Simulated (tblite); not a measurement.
Run report: C4H11NOSi3, geometry relaxation (part 1 of 2)

- system: C4H11NOSi3, SMILES [SiH3]N[Si@H]([SiH3])c1ccco1
- method: GFN2-xTB geometry optimisation, gas phase (tblite 0.8.0)

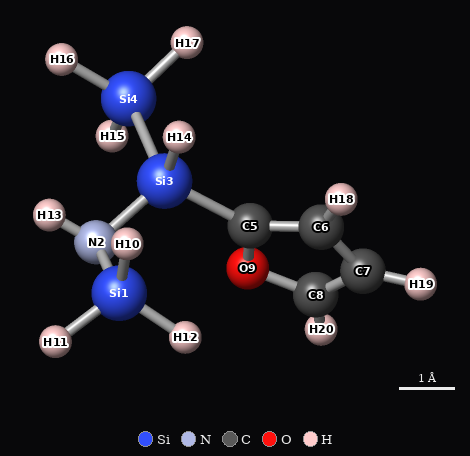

Fig. 1: The structure as given in the input (ball-and-stick view, seen at a tilt; atoms are numbered from 1 in the order of the input).

### Input file
```
{"job": {"xc": "GFN2-xTB", "basis": "xTB", "kind": "relax"}, "charge": 0, "multiplicity": 1}
Si    -2.540400    -1.200500     0.462000
N     -2.039000     0.168100    -0.408000
Si    -0.601200     0.820000     0.269900
Si    -0.025000     2.881800    -0.724200
C      0.870000    -0.301800     0.088100
C      1.717900    -0.927000     0.982900
C      2.669300    -1.662400     0.232700
C      2.358100    -1.454700    -1.078000
O      1.281900    -0.644700    -1.189000
H     -2.860700    -0.788900     1.856300
H     -3.810900    -1.643600    -0.173300
H     -1.547600    -2.284100     0.419300
H     -2.781400     0.856000    -0.371800
H     -0.858300     1.087900     1.704900
H      0.253100     2.749500    -2.169900
H     -1.165000     3.825200    -0.543200
H      1.162600     3.469200    -0.031700
H      1.659300    -0.862300     2.063800
H      3.477200    -2.272900     0.616900
H      2.775000    -1.804300    -2.010800
```

The first line tells a small driver script what to run in tblite; the rest is the geometry in Å.

Machine: 1 CPU thread, shared host.

Run as:
```bash
OMP_NUM_THREADS=1 python <driver script> task.json out
```

### What the program printed
```
step      E/eV     max force
  0    -717.02367    2.269
  1    -717.16967    1.126
  2    -717.22767    0.693
  3    -717.25396    0.636
  4    -717.28819    0.573
  5    -717.31522    0.461
  6    -717.34302    0.395
  7    -717.37275    0.477
  8    -717.40345    0.544
  9    -717.42666    0.355
 10    -717.44160    0.228
 11    -717.45269    0.274
 12    -717.45918    0.265
 13    -717.46507    0.245
 14    -717.46934    0.174
 15    -717.47451    0.125
 16    -717.47655    0.136
 17    -717.47936    0.136
 18    -717.48155    0.141
 19    -717.48426    0.138
 20    -717.48687    0.150
 21    -717.48970    0.164
 22    -717.49235    0.153
 23    -717.49452    0.116
 24    -717.49615    0.097
 25    -717.49756    0.098
 26    -717.49901    0.115
 27    -717.50062    0.101
 28    -717.50231    0.112
 29    -717.50384    0.109
 30    -717.50509    0.091
 31    -717.50613    0.083
 32    -717.50707    0.083
 33    -717.50789    0.097
 34    -717.50890    0.100
 35    -717.51031    0.115
 36    -717.51191    0.114
 37    -717.51327    0.106
 38    -717.51425    0.083
 39    -717.51508    0.083
 40    -717.51597    0.090
 41    -717.51680    0.093
 42    -717.51745    0.072
 43    -717.51792    0.049
 44    -717.51830    0.049
 45    -717.51865    0.046
 46    -717.51901    0.062
 47    -717.51943    0.065
 48    -717.51991    0.055
 49    -717.52033    0.048
 50    -717.52060    0.042
 51    -717.52081    0.037
 52    -717.52081    0.037
 53    -717.52092    0.029
 54    -717.52120    0.030
 55    -717.52127    0.032
 56    -717.52149    0.031
 57    -717.52162    0.032
 58    -717.52174    0.023
 59    -717.52182    0.019
 60    -717.52188    0.023
 61    -717.52194    0.026
 62    -717.52204    0.032
 63    -717.52218    0.030
 64    -717.52231    0.031
 65    -717.52242    0.023
 66    -717.52253    0.032
 67    -717.52265    0.036
 68    -717.52279    0.031
 69    -717.52293    0.035
 70    -717.52307    0.043
 71    -717.52323    0.049
 72    -717.52342    0.044
 73    -717.52362    0.041
 74    -717.52381    0.040
 75    -717.52400    0.036
 76    -717.52422    0.047
 77    -717.52447    0.053
 78    -717.52473    0.045
 79    -717.52496    0.035
 80    -717.52523    0.035
 81    -717.52558    0.052
 82    -717.52605    0.065
 83    -717.52657    0.066
 84    -717.52704    0.063
 85    -717.52745    0.061
 86    -717.52769    0.163
 87    -717.52830    0.078
 88    -717.52880    0.050
 89    -717.52949    0.054
 90    -717.52968    0.038
 91    -717.53017    0.042
 92    -717.53051    0.045
 93    -717.53077    0.042
 94    -717.53095    0.084
 95    -717.53115    0.034
 96    -717.53138    0.029
 97    -717.53153    0.034
 98    -717.53176    0.037
 99    -717.53202    0.057
100    -717.53236    0.064
101    -717.53273    0.046
102    -717.53305    0.035
103    -717.53328    0.036
104    -717.53346    0.049
105    -717.53363    0.041
106    -717.53377    0.024
107    -717.53389    0.022
108    -717.53398    0.029
109    -717.53407    0.030
110    -717.53415    0.018
111    -717.53421    0.016
112    -717.53427    0.020
113    -717.53435    0.030
114    -717.53445    0.031
115    -717.53455    0.040
116    -717.53465    0.025
117    -717.53476    0.023
118    -717.53490    0.032
119    -717.53505    0.029
120    -717.53525    0.033
121    -717.53540    0.031
122    -717.53550    0.024
123    -717.53558    0.019
124    -717.53565    0.016
125    -717.53573    0.024
126    -717.53583    0.027
127    -717.53592    0.025
128    -717.53599    0.018
129    -717.53603    0.012
130    -717.53607    0.015
131    -717.53611    0.017
132    -717.53615    0.016
133    -717.53617    0.013
134    -717.53619    0.008
135    -717.53620    0.006
136    -717.53621    0.009
137    -717.53622    0.011
138    -717.53624    0.009
139    -717.53625    0.010
140    -717.53626    0.007
141    -717.53626    0.006
142    -717.53627    0.005
143    -717.53627    0.009
144    -717.53628    0.013
145    -717.53629    0.011
146    -717.53630    0.007
147    -717.53631    0.008
148    -717.53632    0.010
149    -717.53634    0.017
150    -717.53637    0.020
151    -717.53640    0.019
152    -717.53642    0.015
153    -717.53645    0.012
154    -717.53648    0.016
155    -717.53652    0.025
156    -717.53656    0.028
157    -717.53661    0.021
158    -717.53665    0.020
159    -717.53668    0.019
160    -717.53672    0.016
161    -717.53675    0.016
162    -717.53679    0.016
163    -717.53683    0.019
164    -717.53688    0.020
165    -717.53693    0.017
166    -717.53697    0.019
167    -717.53701    0.017
168    -717.53705    0.015
169    -717.53709    0.020
170    -717.53714    0.017
171    -717.53718    0.016
172    -717.53720    0.019
173    -717.53723    0.011
174    -717.53725    0.009
175    -717.53727    0.010
176    -717.53730    0.012
177    -717.53733    0.012
178    -717.53736    0.011
179    -717.53737    0.008
180    -717.53739    0.010
181    -717.53741    0.009
182    -717.53743    0.012
183    -717.53745    0.013
184    -717.53747    0.013
185    -717.53750    0.015
186    -717.53754    0.013
187    -717.53757    0.015
188    -717.53760    0.016
189    -717.53764    0.018
190    -717.53771    0.019
191    -717.53776    0.015
192    -717.53783    0.017
193    -717.53790    0.021
194    -717.53799    0.021
195    -717.53809    0.019
196    -717.53807    0.042
197    -717.53820    0.020
198    -717.53823    0.017
199    -717.53832    0.021
200    -717.53837    0.022
201    -717.53848    0.025
202    -717.53855    0.017
203    -717.53859    0.013
204    -717.53861    0.012
205    -717.53863    0.013
206    -717.53865    0.016
207    -717.53868    0.016
208    -717.53872    0.018
209    -717.53875    0.012
210    -717.53877    0.008
211    -717.53878    0.009
212    -717.53879    0.009
213    -717.53880    0.010
214    -717.53882    0.012
215    -717.53884    0.011
216    -717.53886    0.010
217    -717.53889    0.012
218    -717.53889    0.019
219    -717.53892    0.009
220    -717.53894    0.009
221    -717.53896    0.012
222    -717.53898    0.012
223    -717.53900    0.011
224    -717.53903    0.011
225    -717.53906    0.011
226    -717.53908    0.011
227    -717.53911    0.017
228    -717.53914    0.016
229    -717.53917    0.014
230    -717.53922    0.020
231    -717.53925    0.014
232    -717.53931    0.023
233    -717.53940    0.029
234    -717.53944    0.020
235    -717.53950    0.025
236    -717.53954    0.014
237    -717.53960    0.011
238    -717.53969    0.020
239    -717.53975    0.019
240    -717.53984    0.019
241    -717.53966    0.070
242    -717.53994    0.016
243    -717.53999    0.015
244    -717.53997    0.067
245    -717.54013    0.013
246    -717.54017    0.013
247    -717.54012    0.063
248    -717.54028    0.013
249    -717.54032    0.012
250    -717.54039    0.041
251    -717.54048    0.011
252    -717.54052    0.010
253    -717.54061    0.017
254    -717.54066    0.012
255    -717.54074    0.021
256    -717.54080    0.020
257    -717.54083    0.023
258    -717.54088    0.019
259    -717.54091    0.015
260    -717.54096    0.015
261    -717.54098    0.014
262    -717.54103    0.016
263    -717.54106    0.013
264    -717.54107    0.021
265    -717.54110    0.009
266    -717.54112    0.007
267    -717.54113    0.009
268    -717.54114    0.011
269    -717.54116    0.010
270    -717.54118    0.013
271    -717.54120    0.014
272    -717.54122    0.013
273    -717.54124    0.010
274    -717.54128    0.012
275    -717.54131    0.013
276    -717.54134    0.013
277    -717.54136    0.011
278    -717.54138    0.011
279    -717.54141    0.013
280    -717.54145    0.016
281    -717.54149    0.018
282    -717.54154    0.017
283    -717.54159    0.020
284    -717.54167    0.020
285    -717.54177    0.022
286    -717.54191    0.022
287    -717.54205    0.028
288    -717.54188    0.059
289    -717.54226    0.030
290    -717.54235    0.027
291    -717.54256    0.025
292    -717.54287    0.043
293    -717.54319    0.044
294    -717.54337    0.059
295    -717.54358    0.049
296    -717.54379    0.029
297    -717.54403    0.040
298    -717.54429    0.054
299    -717.54465    0.036
300    -717.54505    0.049
301    -717.54522    0.064
302    -717.54563    0.032
303    -717.54588    0.034
304    -717.54636    0.051
305    -717.54672    0.039
306    -717.54722    0.051
307    -717.54763    0.042
308    -717.54720    0.130
309    -717.54798    0.063
310    -717.54812    0.057
311    -717.54830    0.029
312    -717.54851    0.051
313    -717.54862    0.036
314    -717.54876    0.021
315    -717.54884    0.025
316    -717.54893    0.028
317    -717.54899    0.022
318    -717.54904    0.022
319    -717.54911    0.020
320    -717.54917    0.013
321    -717.54922    0.015
322    -717.54926    0.016
323    -717.54931    0.015
324    -717.54936    0.015
325    -717.54941    0.019
326    -717.54946    0.016
327    -717.54951    0.012
328    -717.54954    0.011
329    -717.54958    0.011
330    -717.54961    0.011
331    -717.54963    0.012
332    -717.54966    0.012
333    -717.54968    0.013
334    -717.54971    0.012
335    -717.54974    0.013
336    -717.54978    0.013
337    -717.54982    0.017
338    -717.54987    0.018
339    -717.54991    0.014
340    -717.54995    0.014
341    -717.54999    0.017
342    -717.55002    0.016
343    -717.55006    0.011
344    -717.55009    0.011
345    -717.55012    0.012
346    -717.55015    0.013
347    -717.55017    0.012
348    -717.55020    0.010
349    -717.55023    0.010
350    -717.55025    0.011
351    -717.55026    0.010
352    -717.55028    0.010
353    -717.55030    0.010
354    -717.55032    0.012
355    -717.55034    0.008
356    -717.55034    0.009
357    -717.55035    0.009
358    -717.55037    0.011
359    -717.55038    0.012
360    -717.55040    0.008
361    -717.55041    0.008
362    -717.55042    0.011
363    -717.55043    0.014
364    -717.55045    0.015
365    -717.55047    0.013
366    -717.55049    0.013
367    -717.55051    0.011
368    -717.55053    0.016
369    -717.55056    0.016
370    -717.55059    0.019
371    -717.55063    0.020
372    -717.55066    0.015
373    -717.55070    0.014
374    -717.55074    0.016
375    -717.55078    0.018
376    -717.55083    0.019
377    -717.55088    0.020
378    -717.55095    0.021
379    -717.55104    0.023
380    -717.55111    0.024
381    -717.55116    0.019
382    -717.55120    0.015
383    -717.55125    0.019
384    -717.55130    0.025
385    -717.55136    0.021
386    -717.55142    0.024
387    -717.55148    0.028
388    -717.55154    0.025
389    -717.55164    0.026
390    -717.55174    0.023
391    -717.55182    0.019
392    -717.55190    0.017
393    -717.55197    0.024
394    -717.55206    0.032
395    -717.55211    0.035
396    -717.55225    0.026
397    -717.55235    0.020
398    -717.55249    0.020
399    -717.55257    0.025
400    -717.55266    0.027
401    -717.55274    0.024
402    -717.55280    0.018
403    -717.55286    0.019
404    -717.55291    0.022
405    -717.55296    0.021
406    -717.55300    0.016
407    -717.55307    0.014
408    -717.55314    0.018
409    -717.55321    0.018
410    -717.55327    0.016
411    -717.55333    0.015
412    -717.55340    0.015
413    -717.55345    0.028
414    -717.55349    0.028
415    -717.55354    0.014
416    -717.55359    0.012
417    -717.55368    0.014
418    -717.55376    0.013
419    -717.55384    0.026
420    -717.55392    0.019
421    -717.55399    0.016
422    -717.55403    0.014
423    -717.55408    0.012
424    -717.55413    0.020
425    -717.55417    0.025
426    -717.55422    0.021
427    -717.55425    0.015
428    -717.55429    0.012
429    -717.55433    0.014
430    -717.55435    0.014
431    -717.55437    0.011
432    -717.55439    0.008
433    -717.55440    0.017
434    -717.55441    0.010
435    -717.55442    0.006
436    -717.55444    0.006
437    -717.55445    0.007
438    -717.55446    0.006
439    -717.55447    0.007
440    -717.55448    0.008
441    -717.55449    0.009
442    -717.55450    0.009
443    -717.55451    0.010
444    -717.55452    0.008
445    -717.55453    0.007
446    -717.55453    0.006
447    -717.55454    0.006
448    -717.55455    0.006
449    -717.55455    0.008
450    -717.55457    0.008
451    -717.55457    0.004
452    -717.55458    0.004
453    -717.55458    0.004
```

### Trajectory as extended XYZ (Å, eV, eV/Å), 12 frames, from step=0 to step=453
```
20
Properties=species:S:1:pos:R:3:forces:R:3 step=0 energy=-717.02367
Si   -2.5404   -1.2005    0.4620   -1.3270  -1.7160   0.6640
N    -2.0390    0.1681   -0.4080   -0.1430   0.6200  -0.2940
Si   -0.6012    0.8200    0.2699    1.1050   1.8620  -0.0620
Si   -0.0250    2.8818   -0.7242   -0.2210  -0.3300   0.2330
C     0.8700   -0.3018    0.0881    0.9060  -1.1270  -0.3530
C     1.7179   -0.9270    0.9829   -0.3020   0.2290  -0.0790
C     2.6693   -1.6624    0.2327    0.1040  -0.0730   0.0250
C     2.3581   -1.4547   -1.0780   -0.4910   0.3250  -0.0500
O     1.2819   -0.6447   -1.1890    0.0120   0.0610   0.8400
H    -2.8607   -0.7889    1.8563    0.1050  -0.2810  -0.2050
H    -3.8109   -1.6436   -0.1733    0.3480   0.1240   0.1300
H    -1.5476   -2.2841    0.4193   -0.0910   0.3000  -0.0040
H    -2.7814    0.8560   -0.3718    0.0820   0.0230  -0.4560
H    -0.8583    1.0879    1.7049    0.2340  -0.2030   0.0600
H     0.2531    2.7495   -2.1699    0.0010   0.1820   0.2780
H    -1.1650    3.8252   -0.5432    0.3810  -0.1170  -0.1320
H     1.1626    3.4692   -0.0317   -0.4110  -0.1520  -0.3240
H     1.6593   -0.8623    2.0638    0.0100  -0.0060  -0.4410
H     3.4772   -2.2729    0.6169   -0.2960   0.2410  -0.1240
H     2.7750   -1.8043   -2.0108   -0.0070   0.0390   0.2960
20
Properties=species:S:1:pos:R:3:forces:R:3 step=41 energy=-717.51680
Si   -2.6426   -1.2754    0.4787   -0.0080   0.0200   0.0150
N    -1.9342    0.2129   -0.0640   -0.0280   0.0660  -0.0590
Si   -0.4611    0.9791    0.4519    0.0140   0.0510   0.0220
Si   -0.0910    2.9084   -0.7624   -0.0180  -0.0370   0.0120
C     0.9401   -0.2398    0.1864    0.0090  -0.0260   0.0200
C     1.7608   -0.9350    1.0316    0.0160  -0.0130   0.0070
C     2.6285   -1.7050    0.2253   -0.0050  -0.0020  -0.0150
C     2.2802   -1.4193   -1.0593    0.0020  -0.0200  -0.0160
O     1.2703   -0.5399   -1.0939    0.0140  -0.0150  -0.0050
H    -3.0533   -1.1576    1.8815    0.0030  -0.0030   0.0070
H    -3.8036   -1.4901   -0.3820   -0.0390   0.0100  -0.0330
H    -1.6743   -2.3599    0.3397    0.0610   0.0090  -0.0080
H    -2.5201    0.7695   -0.6661    0.0130  -0.0510   0.0320
H    -0.5292    1.1416    1.9169    0.0120   0.0050   0.0200
H     0.1397    2.6826   -2.1920    0.0000  -0.0020  -0.0170
H    -1.2112    3.8553   -0.6866    0.0050  -0.0050   0.0070
H     1.0900    3.6210   -0.2624   -0.0240   0.0000  -0.0080
H     1.7457   -0.8916    2.1006   -0.0200  -0.0150   0.0420
H     3.3945   -2.3803    0.5513   -0.0070   0.0370  -0.0080
H     2.6655   -1.7656   -1.9983    0.0000  -0.0100  -0.0130
```

The GFN2-xTB geometry optimisation behind this (20 atoms in its input) took 3.9 s on one thread of Arm Neoverse V2. The machine was shared with other jobs.
